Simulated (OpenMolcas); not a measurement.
# Run report: SiHOF$_{2}$, excited-state calculation (part 1 of 2)

The run: excited-state calculation of SiHOF$_{2}$, multiplicity 2, SMILES [O][SiH](F)F. Method and program: CASSCF/ANO-R2, sfX2C (OpenMolcas 26.06).

The geometry comes from this level: GFN2-xTB.

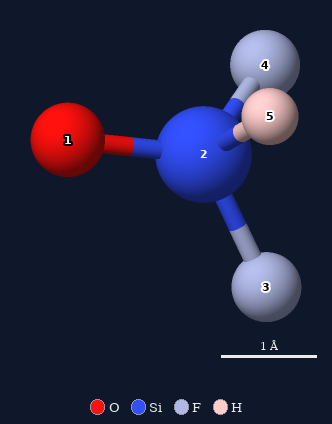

The structure (ball-and-stick view, seen at a tilt; atoms are numbered from 1 in the order of the input). Bond lengths as drawn: F–Si 1.59 Å, H–Si 1.51 Å and O–Si 1.53 Å.

Input:
```
>>> EXPORT MOLCAS_PRINT=2

&GATEWAY
 Coord=input.xyz
 Basis=ANO-R2
 Group=NoSym
 RICD

&SEWARD

&RASSCF
 FileOrb=$CurrDir/step1.UnaOrb
 Spin=2
 Nactel=3 0 0
 Inactive=19
 Ras2=3
 CIRoot=3 3 1
 OrbListing=Nothing
 OrbAppear=Compact
```

File input.xyz:
```
5

O     -0.643630     0.351360     1.441190
Si    -0.090370    -0.061670     0.077050
F      0.844820    -1.326180    -0.155780
F     -0.949550    -0.075860    -1.260960
H      0.838730     1.112360    -0.101500
```

Machine: 1 thread of Arm Neoverse V1, 24 GiB of memory available, shared host.

Command:
```bash
export MOLCAS_MEM=1860
pymolcas step2.inp > step2.log
```

Log:
```
--- Start Module: gateway ---

                                              &GATEWAY

                       available to each process: 1.9 GB of memory, 1 thread

++    Symmetry information:
      ---------------------

                    Character Table for C1

                             E
                    a        1  x, y, xy, Rz, z, xz, Ry, yz, Rx, I
--

++    Basis set information:
      ----------------------

      Basis set label: O.ANO-R...4S4P2D1F.

      Electronic valence basis set:
      ------------------
      Associated Effective Charge   8.000000 au
      Associated Actual Charge      8.000000 au
      Nuclear Model: Finite nucleus - Gaussian distribution
        Gaussian exponent, Xi/bohr**(-2):  5.86314E+08

      Shell  nPrim  nBasis  Cartesian Spherical Contaminant
         s      13       4        X
         p       8       4        X
         d       4       2                 X
         f       3       1                 X

      Basis set label: SI.ANO-R...5S4P3D1F.

      Electronic valence basis set:
      ------------------
      Associated Effective Charge  14.000000 au
      Associated Actual Charge     14.000000 au
      Nuclear Model: Finite nucleus - Gaussian distribution
        Gaussian exponent, Xi/bohr**(-2):  4.34677E+08

      Shell  nPrim  nBasis  Cartesian Spherical Contaminant
         s      16       5        X
         p      11       4        X
         d       7       3                 X
         f       5       1                 X

      Basis set label: F.ANO-R...4S4P2D1F.

      Electronic valence basis set:
      ------------------
      Associated Effective Charge   9.000000 au
      Associated Actual Charge      9.000000 au
      Nuclear Model: Finite nucleus - Gaussian distribution
        Gaussian exponent, Xi/bohr**(-2):  5.35469E+08

      Shell  nPrim  nBasis  Cartesian Spherical Contaminant
         s      13       4        X
         p       8       4        X
         d       4       2                 X
         f       3       1                 X

      Basis set label: H.ANO-R...3S2P1D.

      Electronic valence basis set:
      ------------------
      Associated Effective Charge   1.000000 au
      Associated Actual Charge      1.000000 au
      Nuclear Model: Finite nucleus - Gaussian distribution
        Gaussian exponent, Xi/bohr**(-2):  2.12482E+09

      Shell  nPrim  nBasis  Cartesian Spherical Contaminant
         s       7       3        X
         p       4       2        X
         d       2       1                 X
--

++    Molecular structure info:
      -------------------------

                    ************************************************
                    **** Cartesian Coordinates / bohr, angstrom ****
                    ************************************************

     Center  Label                x              y              z                     x              y              z
        1      O1              -1.216284       0.663974       2.723454             -0.643630       0.351360       1.441190
        2      SI2             -0.170775      -0.116539       0.145603             -0.090370      -0.061670       0.077050
        3      F3               1.596478      -2.506117      -0.294382              0.844820      -1.326180      -0.155780
        4      F4              -1.794389      -0.143355      -2.382869             -0.949550      -0.075860      -1.260960
        5      H5               1.584970       2.102056      -0.191807              0.838730       1.112360      -0.101500

                    ***************************************
                    *    InterNuclear Distances / bohr    *
                    ***************************************

               1 O1            2 SI2           3 F3            4 F4            5 H5
    1 O1       0.000000
    2 SI2      2.889223        0.000000
    3 F3       5.202735        3.004472        0.000000
    4 F4       5.201973        3.004999        4.630595        0.000000
    5 H5       4.291137        2.849324        4.609329        4.611148        0.000000

                    *******************************************
                    *    InterNuclear Distances / angstrom    *
                    *******************************************

               1 O1            2 SI2           3 F3            4 F4            5 H5
    1 O1       0.000000
    2 SI2      1.528911        0.000000
    3 F3       2.753169        1.589898        0.000000
    4 F4       2.752766        1.590177        2.450405        0.000000
    5 H5       2.270772        1.507798        2.439152        2.440115        0.000000

                    **************************************
                    *    Valence Bond Angles / degree    *
                    **************************************
                          Atom centers                 Phi
                      1 O1       2 SI2      5 H5        96.79
--

            Nuclear Potential Energy            178.48661019 au

--- Stop Module: gateway /rc=_RC_ALL_IS_WELL_ ---
--- Module gateway spent 1 second ---

--- Start Module: seward ---

                                              &SEWARD

                       available to each process: 1.9 GB of memory, 1 thread

               SEWARD will generate:
                  Multipole Moment integrals up to order  2
                  Kinetic Energy integrals
                  Nuclear Attraction integrals (finite nuclei - Gaussian type)
                  One-Electron Hamiltonian integrals
                  Velocity integrals
                  Relativistic X2C integrals
                  Orbital angular momentum around ( -0.3181  -0.4924  -0.0412 )
                  Velocity quadrupole around ( -0.3181  -0.4924  -0.0412 )
                  Atomic mean-field integrals
                  RI decomposed two-electron repulsion integrals stored Cholesky style
                   - acCD auxiliary basis
                   - CD Threshold:   1.00E-04

                   Integrals are discarded if absolute value <: 1.00E-14
                   Integral cutoff threshold is set to       <: 1.00E-16

            Nuclear Potential Energy            178.48661019 au

      Basis set specifications :
      Symmetry species         a
      Basis functions          152

--- Stop Module: seward /rc=_RC_ALL_IS_WELL_ ---
--- Module seward spent 8 seconds ---

--- Start Module: rasscf ---

                                              &RASSCF

                       available to each process: 1.9 GB of memory, 1 thread

      Header of the ONEINT file:
      --------------------------

      OrdInt status: non-squared

      Cartesian coordinates in angstrom:
      -----------------------------------------------------
      No.  Label        X            Y            Z
      -----------------------------------------------------
       1   O1        -0.64363000   0.35136000   1.44119000
       2   SI2       -0.09037000  -0.06167000   0.07705000
       3   F3         0.84482000  -1.32618000  -0.15578000
       4   F4        -0.94955000  -0.07586000  -1.26096000
       5   H5         0.83873000   1.11236000  -0.10150000
      -----------------------------------------------------
      Nuclear repulsion energy =  178.48661019

++    Wave function specifications:
      -----------------------------

      Number of closed shell electrons          38
      Number of electrons in active shells       3
      Max number of holes in RAS1 space          0
      Max nr of electrons in RAS3 space          0
      Number of inactive orbitals               19
      Number of active orbitals                  3
      Number of secondary orbitals             130
      Spin quantum number                      0.5
      State symmetry                             1
--

++    Orbital specifications:
      -----------------------

      Symmetry species                           1
                                                 a
      Frozen orbitals                            0
      Inactive orbitals                         19
      Active orbitals                            3
      RAS1 orbitals                              0
      RAS2 orbitals                              3
      RAS3 orbitals                              0
      Secondary orbitals                       130
      Deleted orbitals                           0
      Number of basis functions                152
--

++    CI expansion specifications:
      ----------------------------

      Number of CSFs                             8
      Number of determinants                     9
      Number of root(s) required                 3
      Root chosen for geometry opt.              3
      CI roots used                              1     2     3
      weights                                0.333 0.333 0.333
      highest root included in the CI            3
      max. size of the explicit Hamiltonian      8
--

++    Optimization specifications:
      ----------------------------

      RASSCF algorithm: LK RI/DF
      Maximum number of macro iterations       200
      Maximum number of SX iterations          100
      Threshold for RASSCF energy            1.000E-08
      Threshold for max MO rotation          1.000E-01
      Threshold for max BLB element          1.000E-04
      Level shift parameter                  5.000E-01
      Make Quasi-Newton update
--

      The MO-coefficients are taken from the file:
      step1.UnaOrb
      Title:UHF natural orbitals

      Total molecular charge    0.00

      ************************************************************************************************************************
      *                                            Wave function control section                                             *
      ************************************************************************************************************************

                                         RASSCF iterations: Energy and convergence statistics
                                         ----------------------------------------------------

          iter iter root      energy       change     param      element    value   shift minimum  type update hh:mm:ss
 Nr of preliminary CI iterations:   1
        1   1  101    0  -564.05387464    0.00E+00   7.24E-02   18  24 1 -6.74E-02*  0.31   0.00    SX    NO    0:00:02
        2   1   24    0  -564.09762374   -4.37E-02*  6.32E-02   22  23 1 -2.01E-02*  0.27   0.00    SX    NO    0:00:01
        3   1   66    0  -564.11081869   -1.32E-02*  5.02E-02   22  26 1  1.59E-02*  0.28   0.00    SX    NO    0:00:01
        4   1   45    0  -564.11756608   -6.75E-03* -4.55E-02   22  26 1  1.34E-02*  0.27   0.00    SX    NO    0:00:01
        5   1   20    0  -564.12196754   -4.40E-03* -1.54E-01*  22  26 1  1.25E-02*  0.28   2.50    QN   YES    0:00:01
        6   1   23    0  -564.13155888   -9.59E-03* -1.30E-01*  22  26 1  8.31E-03*  0.27   1.67    QN   YES    0:00:01
        7   1   21    0  -564.13574819   -4.19E-03* -1.04E-01*  22  23 1  9.48E-03*  0.27   1.53    QN   YES    0:00:01
        8   1   21    0  -564.13860784   -2.86E-03* -1.44E-01*  22  44 1 -1.04E-02*  0.27   2.17    QN   YES    0:00:01
        9   1   24    0  -564.14272456   -4.12E-03* -1.39E-01*  22  44 1 -1.29E-02*  0.28   1.92    QN   YES    0:00:01
       10   1   24    0  -564.14688709   -4.16E-03*  9.89E-02   22  44 1 -1.22E-02*  0.28   1.82    QN   YES    0:00:01
       11   1   23    0  -564.15039830   -3.51E-03*  7.05E-02   22  42 1 -8.80E-03*  0.28   1.76    QN   YES    0:00:01
       12   1   23    0  -564.15272318   -2.32E-03* -5.90E-02   22  42 1 -6.54E-03*  0.28   1.65    QN   YES    0:00:01
       13   1   22    0  -564.15392889   -1.21E-03* -5.47E-02   22  42 1 -4.00E-03*  0.28   1.70    QN   YES    0:00:01
       14   1   21    0  -564.15470098   -7.72E-04*  4.87E-02   17  20 1 -3.50E-03*  0.28   1.80    QN   YES    0:00:01
       15   1   21    0  -564.15528718   -5.86E-04*  3.59E-02   18  24 1  4.60E-03*  0.28   1.76    QN   YES    0:00:01
       16   1   20    0  -564.15572138   -4.34E-04* -4.79E-02   18  24 1  4.50E-03*  0.27   1.91    QN   YES    0:00:01
       17   1   21    0  -564.15612419   -4.03E-04* -8.26E-02   17  20 1 -3.61E-03*  0.27   2.47    QN   YES    0:00:01
       18   1   20    0  -564.15670191   -5.78E-04* -2.08E-01*  17  20 1 -4.65E-03*  0.27   2.50    QN   YES    0:00:01
       19   1   24    0  -564.15816182   -1.46E-03* -3.66E-01*  17  20 1 -7.46E-03*  0.29   2.35    QN   YES    0:00:01
       20   1   29    0  -564.15503551    3.13E-03* -1.21E-01*  18  24 1 -2.22E-02*  0.38   0.36    LS   YES    0:00:01
       21   1   29    0  -564.15802498   -2.99E-03* -6.01E-02   18  24 1 -1.80E-02*  0.34   1.66    QN   YES    0:00:01
       22   1   29    0  -564.15940168   -1.38E-03*  2.40E-02   22  44 1 -6.81E-03*  0.32   1.92    SX   YES    0:00:01
       23   1   23    0  -564.16122729   -1.83E-03*  3.08E-02   22  44 1 -5.31E-03*  0.33   2.50    LS   YES    0:00:01
       24   1   22    0  -564.16269236   -1.47E-03* -6.22E-02   20  25 1 -4.34E-03*  0.34   1.89    QN   YES    0:00:01
       25   1   19    0  -564.16383267   -1.14E-03* -4.39E-02   20  27 1 -3.59E-03*  0.35   1.54    QN   YES    0:00:01
       26   1   19    0  -564.16425136   -4.19E-04*  2.10E-02   18  24 1  2.75E-03*  0.36   1.50    QN   YES    0:00:01
       27   1   19    0  -564.16440709   -1.56E-04* -1.00E-02   18  24 1  1.47E-03*  0.36   1.48    QN   YES    0:00:01
       28   1   17    0  -564.16445651   -4.94E-05* -3.00E-03   17  21 1 -5.80E-04*  0.36   1.34    QN   YES    0:00:01
       29   1   15    0  -564.16446759   -1.11E-05* -3.16E-03   20  26 1 -4.27E-04*  0.36   1.25    QN   YES    0:00:01
       30   1   14    0  -564.16447019   -2.60E-06*  7.46E-04   20  26 1 -1.17E-04*  0.36   1.26    QN   YES    0:00:01
       31   1   13    0  -564.16447099   -8.03E-07*  5.57E-04   17  21 1  6.62E-05   0.36   1.40    QN   YES    0:00:01
       32   1   12    0  -564.16447128   -2.96E-07*  3.92E-04   20  26 1  6.06E-05   0.36   1.46    QN   YES    0:00:01
       33   1   11    0  -564.16447139   -1.09E-07* -3.87E-04   18  20 1 -4.09E-05   0.36   1.45    QN   YES    0:00:01
       34   1   10    0  -564.16447145   -5.28E-08* -8.52E-04   18  20 1 -4.93E-05   0.36   1.83    QN   YES    0:00:01
       35   1   12    0  -564.16447152   -7.73E-08* -3.98E-03   18  20 1 -6.77E-05   0.36   2.50    QN   YES    0:00:01
       36   1   13    0  -564.16447190   -3.72E-07* -3.73E-01*  18  20 1 -1.54E-04*  0.36   2.50    QN   YES    0:00:01
       37   1   21    0  -564.16447276   -8.67E-07* -1.87E-01*  18  24 1  1.26E-02*  0.35   0.65    QN   YES    0:00:01
       38   1   19    0  -564.16450690   -3.41E-05* -6.39E-02   17  22 1 -4.80E-03*  0.36   0.60    QN   YES    0:00:01
       39   1   21    0  -564.16455188   -4.50E-05* -3.90E-01*  18  24 1  7.51E-03*  0.35   2.50    QN   YES    0:00:01
       40   1   18    0  -564.16443227    1.20E-04* -1.47E-01*  18  24 1  2.60E-02*  0.33   0.51    QN   YES    0:00:01
       41   1   18    0  -564.16466906   -2.37E-04*  3.64E-02   18  24 1  1.90E-02*  0.34   1.44    SX   YES    0:00:01
       42   1   21    0  -564.16823864   -3.57E-03*  3.86E-01*  18  20 1 -1.02E-02*  0.34   2.50    QN   YES    0:00:01
       43   1   32    0  -564.17845234   -1.02E-02*  2.63E-01*  18  20 1 -1.33E-02*  0.28   2.50    LS   YES    0:00:01
```

Time and hardware: the OpenMolcas run behind this (5 atoms in its input) took 82 s on one thread of Arm Neoverse V1. The machine was shared, so the time is rough.
